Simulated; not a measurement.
**Tl3Ga3W: one candidate of a structure search**

Where does this trial cell of Tl3Ga3W go when cell and atoms are let free?

Computed with an electronic-structure code (DFT PBE, scalar-relativistic, plane waves, PAW, unless a step's input says otherwise).

### Step 1. The starting structure

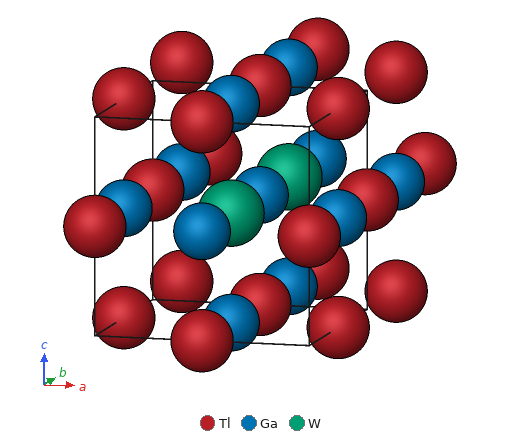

Start, viewed slightly off an axis; thallium red, gallium blue, tungsten teal. 1×2×1 cells are drawn. Atoms on the faces are drawn again on the opposite ones.

Structure file:

```
CELL_PARAMETERS angstrom
5.50670 0.00000 0.00000
0.00000 5.50670 0.00000
0.00000 0.00000 5.50670
ATOMIC_POSITIONS crystal
Tl 0.50000 0.00000 0.00000
Tl 0.00000 0.50000 0.00000
Tl 0.00000 0.00000 0.50000
Ga 0.00000 0.50000 0.50000
Ga 0.50000 0.00000 0.50000
Ga 0.50000 0.50000 0.00000
W 0.50000 0.50000 0.50000
```

The cell is invented: random cell by space group and Wyckoff sites (Pm-3m, No. 221). Its size is a rough estimate.

### Step 2. The guess as it stands, on a coarse mesh

File input.yaml:

```yaml
crystal:
  lattice:
    - [5.50670351, 0.0, 0.0]
    - [0.0, 5.50670351, 0.0]
    - [0.0, 0.0, 5.50670351]
  atoms:
    - { symbol: Tl, position: [0.5, 0.0, 0.0] }
    - { symbol: Tl, position: [0.0, 0.5, 0.0] }
    - { symbol: Tl, position: [0.0, 0.0, 0.5] }
    - { symbol: Ga, position: [0.0, 0.5, 0.5] }
    - { symbol: Ga, position: [0.5, 0.0, 0.5] }
    - { symbol: Ga, position: [0.5, 0.5, 0.0] }
    - { symbol: W, position: [0.5, 0.5, 0.5] }
basis:
  ecutwfc: 420
kpoints:
  mp_grid: { grid: [4, 4, 4] }
hamiltonian:
  xc: pbe
scf:
  occupations: { method: gaussian, width: 0.1 }
  lower_state_search: "off"
output:
  forces: true
  stress: true
  eigenvalues: true
```

The run is started by

```sh
$ dft run input.yaml --threads 1 --pin off --max-ram 2560MiB --backend cpu --events-out ev --progress --plain --runs-dir out
```

The program printed (excerpt; [...] marks lines left out):

```text
Warning: RAYON_NUM_THREADS=1 ignored (pool sized by the plan → 1); use --threads N
[...]
Pseudopotentials: kind: paw
Pseudopotential: Tl, paw, valence charge 13, recommended cutoff 420 eV (normal), Tl.paw
Pseudopotential: Ga, paw, valence charge 13, recommended cutoff 420 eV (normal), Ga.paw
Pseudopotential: W, paw, valence charge 14, recommended cutoff 420 eV (normal), W.paw
Functional definition: PBE
[...]
Crystal: 7 atoms, lattice volume = 166.984 Å³
Basis set: ecut = 420 eV, 3239 PW (Γ), exchange–correlation on 80×80×80 points (8 copies of the dense FFT grid, shifted against one another)
Bands: 56, of which v1, the nominal top of the filled ones, is band 46 counted from 1 (45 counted from 0)
Symmetry: 48 space group operations
Space group: Pm-3m (ITA 221), of the structure as read, at distance tolerance 5.5e-5 Å
k-points: 10 of 64
[...]
SCF iter   1: F=—  HF=-56062.002818 eV  |F-HF|=—  |Δ(HF+E_count)|=         —  Δρ=4.02e-3  dr2=3.93e-2  ethr=1.77e-3  ⟨swp⟩=6.6  Hψ=2117  notcnv=0  defer=2
[...]
SCF iter   8: F=-56062.003645 eV  HF=-56062.003645 eV  |F-HF|=2.56e-9  |Δ(HF+E_count)|=   2.05e-8  Δρ=2.38e-6  dr2=1.68e-8  ethr=1.09e-10  ⟨swp⟩=8.5  Hψ=2025  notcnv=0
[...]
SCF converged after 8 iterations
Free energy (F): -56062.003645 eV
[...]
E sigma→0 (E₀):  -56061.988178 eV
Entropy (-TS):   -0.030935 eV (-4.419 meV/atom)
Fermi energy:    10.491389 eV
[...]
--- Forces (eV/Å), atoms counted from 1 ---
  atom   1  Tl     0.00000000    -0.00000000     0.00000000
  atom   2  Tl     0.00000000     0.00000000     0.00000000
  atom   3  Tl     0.00000000    -0.00000000    -0.00000000
  atom   4  Ga     0.00000000    -0.00000000     0.00000000
  atom   5  Ga     0.00000000    -0.00000000     0.00000000
  atom   6  Ga     0.00000000     0.00000000     0.00000000
  atom   7  W      0.00000000    -0.00000000    -0.00000000
[...]
--- Stress (GPa, compression-positive) ---
        3.529969      -0.000000       0.000000
        0.000000       3.529969       0.000000
        0.000000       0.000000       3.529969
  P = ⅓ Tr σ = 3.5300 GPa (35.300 kbar)
--- Band table (eV; the first three rows and the last of 10) ---
[...]
```

It took 2.1 s on 1 thread of AMD EPYC 9R45 (Zen 5), shared host; peak memory 0.52 GiB.

Read-out: pressure 3.5 GPa, largest force 0.00 eV/Å, gap on this mesh none (metal). A cheap, loose relaxation comes first.

### Step 3. A loose first relaxation

Changes to input.yaml since step 2:

```diff
@@ -26 +26,6 @@
   eigenvalues: true
+relax:
+  adjacent_minimum: "off"
+  f_tol: 0.04
+  max_steps: 70
+  cell: { stress_tol: 0.4 }
```

The run is started by

```sh
$ dft run input.yaml --threads 1 --pin off --max-ram 2560MiB --backend cpu --events-out ev --progress --plain --runs-dir out
```

The program printed:

```text
Warning: RAYON_NUM_THREADS=1 ignored (pool sized by the plan → 1); use --threads N
Engine: dft, x86_64-unknown-linux-gnu
[... 5 set-up lines as earlier in the session ...]
  parameter kappa = 0.804
  parameter beta = 0.06672455060314922
  exchange = pbe_x(kappa = kappa, mu = beta*pi^2/3)
  correlation = pbe_c(beta = beta)
Crystal: 7 atoms, lattice volume = 166.984 Å³
Basis set: ecut = 420 eV, 3239 PW (Γ), exchange–correlation on 80×80×80 points (8 copies of the dense FFT grid, shifted against one another)
Bands: 56, of which v1, the nominal top of the filled ones, is band 46 counted from 1 (45 counted from 0)
[... 2 set-up lines as earlier in the session ...]
k-points: 10 of 64
Non-local potential: Tl, projectors of the file, l = 0: 2, l = 1: 2, l = 2: 2, l = 3: 1
Non-local potential: Ga, projectors of the file, l = 0: 2, l = 1: 2, l = 2: 3, l = 3: 1
Non-local potential: W, projectors of the file, l = 0: 3, l = 1: 2, l = 2: 2, l = 3: 1
PAW form: soft (Blöchl's): semilocal exchange-correlation on the pseudo side does not see the compensation charge
PAW one-centre angular grid: Tl, 590 points (default); XC on 64 Gauss nodes
PAW one-centre angular grid: Ga, 590 points (default); XC on 64 Gauss nodes
PAW one-centre angular grid: W, 590 points (default); XC on 64 Gauss nodes
Initial density: superposition of atomic densities (neutral atoms: chi_scale 0, normalization atom), corrected by the library's trained network
Initial wavefunctions: pseudopotential atomic-orbital guess
Functional: x = pbe(κ = 0.804, μ = 0.2195149727645171), c = pbe(β = 0.06672455060314922)
SCF iter   1: F=—  HF=-56062.002818 eV  |F-HF|=—  |Δ(HF+E_count)|=         —  Δρ=4.02e-3  dr2=3.93e-2  ethr=1.77e-3  ⟨swp⟩=6.6  Hψ=2117  notcnv=0  defer=2
preconditioner: auto → Kerker (q_TF=auto, 2.470 Å⁻¹)  [metal: Δε(μ)=0.033 eV  Ē_g=13.047 eV  σ=0.100 eV  W_gap=0.19  n_scr=32 (ndim 8)  ℏωp=26.3 eV  f_vac=0.010  D(μ)=5.84/eV (n_scr^D=32)]
SCF iter   2: F=—  HF=-56062.003244 eV  |F-HF|=—  |Δ(HF+E_count)|=   4.26e-4  Δρ=2.12e-3  dr2=1.00e-2  ethr=4.28e-5  ⟨swp⟩=1.3  Hψ=656  notcnv=0  defer=2
SCF iter   3: F=—  HF=-56062.003632 eV  |F-HF|=—  |Δ(HF+E_count)|=   3.88e-4  Δρ=3.70e-4  dr2=2.08e-4  ethr=1.09e-5  ⟨swp⟩=2.0  Hψ=577  notcnv=0  defer=2
SCF iter   4: F=—  HF=-56062.003627 eV  |F-HF|=—  |Δ(HF+E_count)|=   4.58e-6  Δρ=2.33e-4  dr2=1.07e-4  ethr=2.26e-7  ⟨swp⟩=2.0  Hψ=919  notcnv=0  defer=2
SCF iter   5: F=—  HF=-56062.003636 eV  |F-HF|=—  |Δ(HF+E_count)|=   8.69e-6  Δρ=7.96e-5  dr2=1.97e-5  ethr=1.16e-7  ⟨swp⟩=2.0  Hψ=942  notcnv=0  defer=2
SCF iter   6: F=—  HF=-56062.003645 eV  |F-HF|=—  |Δ(HF+E_count)|=   8.72e-6  Δρ=2.16e-5  dr2=2.43e-6  ethr=2.14e-8  ⟨swp⟩=2.1  Hψ=681  notcnv=0  defer=2
SCF iter   7: F=—  HF=-56062.003645 eV  |F-HF|=—  |Δ(HF+E_count)|=   4.64e-7  Δρ=5.94e-6  dr2=1.51e-7  ethr=2.65e-9  ⟨swp⟩=2.9  Hψ=968  notcnv=0  defer=2
SCF iter   8: F=-56062.003645 eV  HF=-56062.003645 eV  |F-HF|=2.56e-9  |Δ(HF+E_count)|=   2.05e-8  Δρ=2.38e-6  dr2=1.68e-8  ethr=1.09e-10  ⟨swp⟩=8.5  Hψ=2025  notcnv=0
SCF 1 converged in 8 iterations: F = -56062.003645 eV  dr2 = 1.68e-8
relax step   1: F+E_penalty+E_count = -56062.00364520 eV  Δ(F+E_penalty+E_count) = +0.000e0 eV  max|allowed force component| = 1.533e-28 eV/Å  Δτ_max = 0.0000 Å  P = +3.530 GPa  Ω = 166.984 Å³  (8 SCF iters, dr2 threshold 1.00e-7 eV, accepted)
Crystal: 7 atoms, lattice volume = 184.188 Å³
Basis set: ecut = 420 eV, 3695 PW (Γ), exchange–correlation on 80×80×80 points (8 copies of the dense FFT grid, shifted against one another)
Initial density: handed on by an earlier stage of this run
Initial wavefunctions: those handed on with the density
iter 1 solved again at ethr=1.05e-4 eV; its pass at ethr=3.10e-3 eV (dr2=9.62e-2 eV) is discarded
SCF iter   1: F=—  HF=-56062.081854 eV  |F-HF|=—  |Δ(HF+E_count)|=         —  Δρ=3.62e-3  dr2=9.57e-2  ethr=1.05e-4  ⟨swp⟩=2.1  Hψ=2828  notcnv=0
preconditioner: auto → LDOS  [metal: Δε(μ)=0.052 eV  Ē_g=12.763 eV  σ=0.100 eV  W_gap=0.28  n_scr=32 (ndim 8)  ℏωp=25.1 eV  f_vac=0.012  D(μ)=6.90/eV (n_scr^D=56)  β→1.0]
SCF iter   2: F=—  HF=-56062.073561 eV  |F-HF|=—  |Δ(HF+E_count)|=   8.29e-3  Δρ=2.51e-3  dr2=2.74e-2  ethr=1.04e-4  ⟨swp⟩=2.1  Hψ=820  notcnv=0
SCF iter   3: F=—  HF=-56062.070511 eV  |F-HF|=—  |Δ(HF+E_count)|=   3.05e-3  Δρ=7.70e-4  dr2=7.83e-4  ethr=2.98e-5  ⟨swp⟩=2.0  Hψ=974  notcnv=0
SCF iter   4: F=—  HF=-56062.069992 eV  |F-HF|=—  |Δ(HF+E_count)|=   5.18e-4  Δρ=4.89e-4  dr2=4.69e-4  ethr=8.51e-7  ⟨swp⟩=2.4  Hψ=1005  notcnv=0
SCF iter   5: F=—  HF=-56062.069889 eV  |F-HF|=—  |Δ(HF+E_count)|=   1.03e-4  Δρ=2.52e-4  dr2=1.92e-4  ethr=5.10e-7  ⟨swp⟩=2.0  Hψ=736  notcnv=0
SCF iter   6: F=—  HF=-56062.069885 eV  |F-HF|=—  |Δ(HF+E_count)|=   4.58e-6  Δρ=6.90e-5  dr2=1.83e-5  ethr=2.09e-7  ⟨swp⟩=2.0  Hψ=600  notcnv=0
SCF iter   7: F=-56062.069884 eV  HF=-56062.069885 eV  |F-HF|=3.76e-7  |Δ(HF+E_count)|=   1.33e-7  Δρ=1.13e-5  dr2=4.97e-7  ethr=7.61e-10  ⟨swp⟩=5.7  Hψ=2909  notcnv=0
SCF 2 converged in 7 iterations: F = -56062.069884 eV  dr2 = 4.97e-7
relax step   2: F+E_penalty+E_count = -56062.06988437 eV  Δ(F+E_penalty+E_count) = -6.624e-2 eV  max|allowed force component| = 1.071e-29 eV/Å  Δτ_max = 0.0000 Å  P = -1.720 GPa  Ω = 184.188 Å³  energy of the carried Pulay correction = -4.821e-3 eV  (7 SCF iters, dr2 threshold 7.00e-7 eV, accepted)
Crystal: 7 atoms, lattice volume = 178.174 Å³
Basis set: ecut = 420 eV, 3431 PW (Γ), exchange–correlation on 80×80×80 points (8 copies of the dense FFT grid, shifted against one another)
iter 1 solved again at ethr=6.92e-6 eV; its pass at ethr=3.10e-3 eV (dr2=6.37e-3 eV) is discarded
SCF iter   1: F=—  HF=-56062.109716 eV  |F-HF|=—  |Δ(HF+E_count)|=         —  Δρ=1.03e-3  dr2=6.36e-3  ethr=6.92e-6  ⟨swp⟩=1.4  Hψ=2936  notcnv=0
preconditioner: auto → LDOS  [metal: Δε(μ)=0.033 eV  Ē_g=12.803 eV  σ=0.100 eV  W_gap=0.18  n_scr=32 (ndim 8)  ℏωp=25.5 eV  f_vac=0.012  D(μ)=5.81/eV (n_scr^D=32)  β→1.0]
SCF iter   2: F=—  HF=-56062.109032 eV  |F-HF|=—  |Δ(HF+E_count)|=   6.84e-4  Δρ=8.07e-4  dr2=2.89e-3  ethr=6.92e-6  ⟨swp⟩=2.3  Hψ=928  notcnv=0
SCF iter   3: F=—  HF=-56062.108731 eV  |F-HF|=—  |Δ(HF+E_count)|=   3.01e-4  Δρ=2.30e-4  dr2=7.87e-5  ethr=3.14e-6  ⟨swp⟩=2.1  Hψ=873  notcnv=0
SCF iter   4: F=—  HF=-56062.108683 eV  |F-HF|=—  |Δ(HF+E_count)|=   4.72e-5  Δρ=2.01e-4  dr2=7.80e-5  ethr=8.56e-8  ⟨swp⟩=2.0  Hψ=980  notcnv=0
SCF iter   5: F=—  HF=-56062.108662 eV  |F-HF|=—  |Δ(HF+E_count)|=   2.19e-5  Δρ=7.04e-5  dr2=1.55e-5  ethr=8.48e-8  ⟨swp⟩=2.0  Hψ=970  notcnv=0
SCF iter   6: F=-56062.108661 eV  HF=-56062.108661 eV  |F-HF|=1.86e-7  |Δ(HF+E_count)|=   1.17e-7  Δρ=1.12e-5  dr2=3.50e-7  ethr=7.61e-10  ⟨swp⟩=4.7  Hψ=2384  notcnv=0
SCF 3 converged in 6 iterations: F = -56062.108661 eV  dr2 = 3.50e-7
relax step   3: F+E_penalty+E_count = -56062.10866127 eV  Δ(F+E_penalty+E_count) = -3.878e-2 eV  max|allowed force component| = 2.584e-29 eV/Å  Δτ_max = 0.0000 Å  P = -0.209 GPa  Ω = 178.174 Å³  energy of the carried Pulay correction = -3.190e-3 eV  (6 SCF iters, dr2 threshold 7.00e-7 eV, accepted)
Initial wavefunctions: pseudopotential atomic-orbital guess (no wavefunctions were taken with the density)
iter 1 solved again at ethr=4.06e-8 eV; its pass at ethr=3.10e-3 eV (dr2=3.74e-5 eV) is discarded
SCF iter   1: F=—  HF=-56062.105459 eV  |F-HF|=—  |Δ(HF+E_count)|=         —  Δρ=6.06e-4  dr2=3.14e-5  ethr=4.06e-8  ⟨swp⟩=3.1  Hψ=3569  notcnv=0
preconditioner: auto → LDOS  [metal: Δε(μ)=0.053 eV  Ē_g=12.817 eV  σ=0.100 eV  W_gap=0.29  n_scr=32 (ndim 8)  ℏωp=25.5 eV  f_vac=0.012  D(μ)=6.01/eV (n_scr^D=32)  β→1.0]
SCF iter   2: F=—  HF=-56062.111645 eV  |F-HF|=—  |Δ(HF+E_count)|=   6.19e-3  Δρ=6.47e-5  dr2=2.14e-5  ethr=3.41e-8  ⟨swp⟩=2.4  Hψ=986  notcnv=0
SCF iter   3: F=—  HF=-56062.111648 eV  |F-HF|=—  |Δ(HF+E_count)|=   2.53e-6  Δρ=3.16e-5  dr2=2.16e-6  ethr=2.33e-8  ⟨swp⟩=2.0  Hψ=736  notcnv=0
SCF iter   4: F=—  HF=-56062.111640 eV  |F-HF|=—  |Δ(HF+E_count)|=   7.78e-6  Δρ=2.20e-5  dr2=1.06e-6  ethr=2.34e-9  ⟨swp⟩=2.0  Hψ=975  notcnv=0
SCF iter   5: F=—  HF=-56062.111642 eV  |F-HF|=—  |Δ(HF+E_count)|=   1.76e-6  Δρ=1.02e-5  dr2=3.55e-7  ethr=1.16e-9  ⟨swp⟩=2.0  Hψ=783  notcnv=0
SCF iter   6: F=—  HF=-56062.111642 eV  |F-HF|=—  |Δ(HF+E_count)|=   3.80e-7  Δρ=2.20e-6  dr2=1.35e-8  ethr=3.86e-10  ⟨swp⟩=2.4  Hψ=984  notcnv=0
SCF iter   7: F=-56062.111642 eV  HF=-56062.111642 eV  |F-HF|=4.37e-11  |Δ(HF+E_count)|=   1.88e-8  Δρ=4.21e-7  dr2=5.24e-10  ethr=4.87e-12  ⟨swp⟩=4.2  Hψ=1907  notcnv=0
SCF 4 converged in 7 iterations: F = -56062.111642 eV  dr2 = 5.24e-10
relax step   4: F+E_penalty+E_count = -56062.11164225 eV  Δ(F+E_penalty+E_count) = -2.981e-3 eV  max|allowed force component| = 1.927e-29 eV/Å  Δτ_max = 0.0000 Å  P = -0.217 GPa  Ω = 178.174 Å³  stress off target by 2.17e-1 GPa  SCF on the basis re-selected at this cell (its energy is not comparable with the rows above)  (7 SCF iters)
basis re-selected at this cell: Δ(F+E_penalty+E_count) = -2.981e-3 eV, ΔP = -0.009 GPa vs the last step (what re-selecting the basis moved, of the pressure what is left beyond the Pulay correction that the steps carried, after the strain that the cell walked since its last selection, with what the two solves' SCF thresholds leave and, on support functions, any second-order correction that the steps lacked; it is no measure of the basis error at this ecutwfc). This SCF's stress stands 2.17e-1 GPa from its target on what of the cell is left free (relax.cell.stress_tol is 4.00e-1 GPa) and its largest allowed force component is 1.93e-29 eV/Å (relax.f_tol is 4.00e-2 eV/Å): within both
SCF converged after 7 iterations
Free energy (F): -56062.111642 eV
Harris-Foulkes:  -56062.111642 eV  (|F-HF|=4.37e-11)
Internal energy: -56062.081501 eV  (E = F + TS)
E sigma→0 (E₀):  -56062.096572 eV
Entropy (-TS):   -0.030141 eV (-4.306 meV/atom)
Fermi energy:    9.620914 eV
--- Per-component energies (eV) ---
  E_band       = -372.502483
  E_kinetic    = 1789.168657
  E_local      = -10122.508651  (includes V_loc(G=0)·N_el)
  E_nonlocal   = 2219.879943
  E_hartree    = 4366.512928
  E_xc         = -1164.095157
  E_vxc        = -835.434894  (∫ρ·V_xc dr)
  E_paw        = -45009.485799  (= ΣΔE_a)
  E_vpaw       = -2156.633198  (= ΣTr[D̂ρ^β])
  E_aug_tail   = -0.000224  (compensation charges beyond the density's cutoff)
  E_ewald      = -8141.553199
  E_smearing   = -0.030141  (= −TS)
  E_closure    = -0.000000  (closes the sum)
  Σ components = -56062.111642   (vs F -56062.111642, Δ=0.00e0)
--- Forces (eV/Å), atoms counted from 1 ---
  atom   1  Tl     0.00000000    -0.00000000    -0.00000000
  atom   2  Tl    -0.00000000     0.00000000     0.00000000
  atom   3  Tl     0.00000000    -0.00000000     0.00000000
  atom   4  Ga     0.00000000    -0.00000000    -0.00000000
  atom   5  Ga     0.00000000    -0.00000000    -0.00000000
  atom   6  Ga    -0.00000000    -0.00000000    -0.00000000
  atom   7  W      0.00000000     0.00000000     0.00000000
  max |Σ_I F_I| component: 4.29e-29 eV/Å
--- Stress (GPa, compression-positive) ---
       -0.217458       0.000000       0.000000
        0.000000      -0.217458       0.000000
        0.000000       0.000000      -0.217458
  P = ⅓ Tr σ = -0.2175 GPa (-2.175 kbar)
--- Band table (eV; the first three rows and the last of 10) ---
  k-point 0: bands = ["-64.2736", "-28.4669", "-28.4669", "-28.4669", "-5.2984", "-5.2984", "-5.2892", "-5.1979", "-5.1979", "-5.1979", "-5.1130", "-5.1114", "-5.1114", "-5.0996", "-5.0996", "-5.0996", "-5.0410", "-5.0410", "-5.0410", "-2.3360", "-2.3360", "-2.2291", "-2.0684", "-2.0684", "-2.0684", "-1.9263", "-1.9263", "-1.9263", "-1.9010", "-1.9010", "-1.8908", "-1.8325", "-1.8325", "-1.8325", "-0.2259", "3.0407", "3.0407", "6.5124", "6.5124", "6.5124", "6.7936", "6.9600", "6.9600", "8.9966", "8.9966", "8.9966", "9.4936", "9.4936", "9.4936", "11.2216", "11.2216", "11.2216", "11.8307", "11.8307", "13.7398", "13.9825"]
  k-point 1: bands = ["-64.2736", "-28.4673", "-28.4670", "-28.4670", "-5.2957", "-5.2822", "-5.2761", "-5.1976", "-5.1942", "-5.1942", "-5.1053", "-5.1034", "-5.1028", "-5.0998", "-5.0890", "-5.0890", "-5.0473", "-5.0473", "-5.0409", "-2.3272", "-2.2796", "-2.1813", "-2.0641", "-2.0431", "-2.0431", "-1.9575", "-1.9434", "-1.9355", "-1.9355", "-1.9309", "-1.8997", "-1.8726", "-1.8726", "-1.8326", "0.0586", "2.2412", "3.2848", "5.5181", "5.8833", "6.7449", "6.7449", "6.9996", "8.2715", "8.2715", "8.5822", "9.4979", "9.7725", "10.2725", "10.2725", "10.6221", "11.1489", "11.1489", "12.3748", "12.5615", "13.0380", "13.2732"]
  k-point 2: bands = ["-64.2736", "-28.4677", "-28.4670", "-28.4670", "-5.2950", "-5.2672", "-5.2625", "-5.1972", "-5.1904", "-5.1904", "-5.1000", "-5.0966", "-5.0951", "-5.0924", "-5.0687", "-5.0687", "-5.0633", "-5.0633", "-5.0409", "-2.3194", "-2.1676", "-2.0881", "-2.0785", "-2.0594", "-2.0307", "-1.9911", "-1.9911", "-1.9511", "-1.9511", "-1.9357", "-1.9329", "-1.9329", "-1.8998", "-1.8327", "0.8467", "1.0183", "4.0366", "4.1245", "6.0655", "7.1463", "7.1882", "7.1882", "7.6314", "7.6314", "7.8654", "9.5022", "10.7308", "10.7308", "11.1598", "11.2780", "11.2780", "11.6337", "12.0555", "12.5400", "12.5400", "13.2284"]
  k-point 9: bands = ["-64.2736", "-28.4677", "-28.4677", "-28.4677", "-5.2269", "-5.2269", "-5.2269", "-5.1937", "-5.1781", "-5.1781", "-5.0689", "-5.0689", "-5.0689", "-5.0625", "-5.0625", "-5.0625", "-5.0554", "-5.0554", "-5.0554", "-2.2143", "-2.2143", "-2.2143", "-2.0767", "-2.0320", "-2.0320", "-2.0320", "-2.0105", "-2.0105", "-2.0105", "-1.9310", "-1.9310", "-1.8932", "-1.8932", "-1.8932", "2.7441", "2.7441", "2.7441", "3.1095", "3.1095", "3.1095", "5.7601", "7.6264", "8.1919", "8.1919", "9.7660", "9.7660", "9.7660", "13.5535", "13.5535", "13.5535", "13.6022", "13.6022", "13.6022", "14.4153", "14.4153", "14.4153"]
--- Relaxed structure (3 steps of the walk, 3 accepted, 1 SCFs on fresh bases) ---
  F+E_penalty+E_count = -56062.11164225 eV   max|allowed force component| = 1.927e-29 eV/Å   (the final SCF, on the basis selected at the relaxed cell)
  cell:  # Å, volume = 178.1737 Å³
    - [5.627055146982722, -4.81482486096809e-34, -5.135813185032629e-34]
    - [-4.81482486096809e-34, 5.627055146982722, 0.0]
    - [5.135813185032629e-34, 0.0, 5.627055146982722]
  atoms:
    - { symbol: Tl, position: [0.5, 1.6163811860753562e-46, 4.942476501902488e-47] }
    - { symbol: Tl, position: [-2.4187986073392352e-45, 0.5, 4.41159468067566e-47] }
    - { symbol: Tl, position: [-2.3353067833253752e-45, 1.849307829191492e-47, 0.5] }
    - { symbol: Ga, position: [-1.3174164166632836e-45, 0.5, 0.5] }
    - { symbol: Ga, position: [0.5, 1.4971224247110425e-46, 0.5] }
    - { symbol: Ga, position: [0.5, 0.5, -8.894960955186827e-48] }
    - { symbol: W, position: [0.5, 0.5, 0.5] }
```

Wall time 9.5 s (1 thread of AMD EPYC 9R45 (Zen 5), shared host); peak memory 0.54 GiB.

Step by step:

| step | E - E(step 1) (eV/cell) | largest force component (eV/Å) | pressure (GPa) | volume (Å³) |
| --- | --- | --- | --- | --- |
| 1 | 0.0000 | 0.0000 | 3.53 | 166.98 |
| 2 | -0.0662 | 0.0000 | -1.72 | 184.19 |
| 3 | -0.1050 | 0.0000 | -0.21 | 178.17 |
| 4 | -0.1080 | 0.0000 | -0.22 | 178.17 |

Step 1 is the start. Step 4 repeats the geometry before it on a plane-wave basis chosen anew for that cell, so its energy need not be comparable with the rows above.

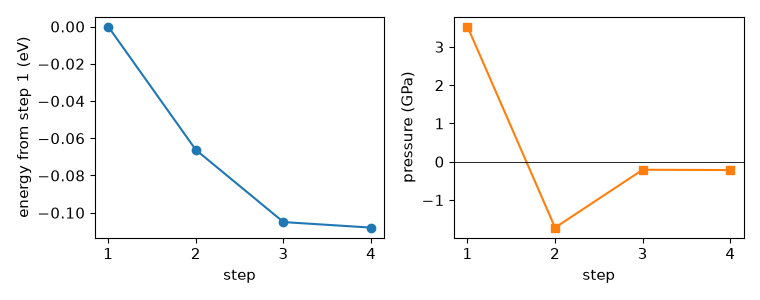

Energy and pressure along the relaxation.

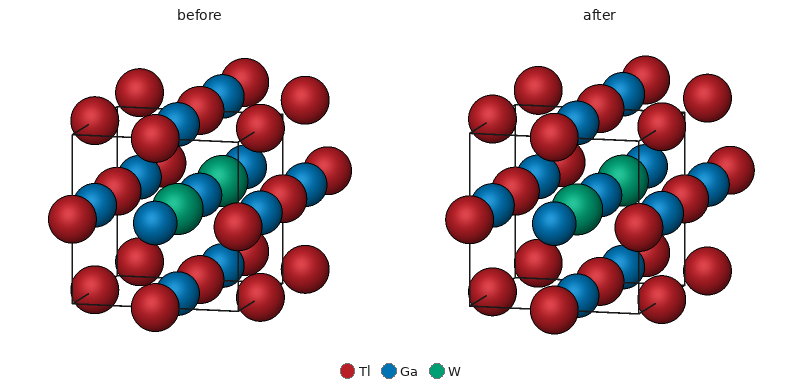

The structure before (left) and after (right) the relaxation, drawn at the same scale.

|  | before | after | change |
| --- | --- | --- | --- |
| a (Å) | 5.507 | 5.627 | +2.2 % |
| b (Å) | 5.507 | 5.627 | +2.2 % |
| c (Å) | 5.507 | 5.627 | +2.2 % |
| volume (Å³/atom) | 23.85 | 25.45 | +6.7 % |
| shortest distance (Å) | 2.753 | 2.814 | +2.2 % |
| space group (0.01 Å) | Pm-3m | Pm-3m | same |

Forces and stress were held to the start's 48 operations: a distortion of lower symmetry was not tested.

(Part 1 of 2 ends here.)
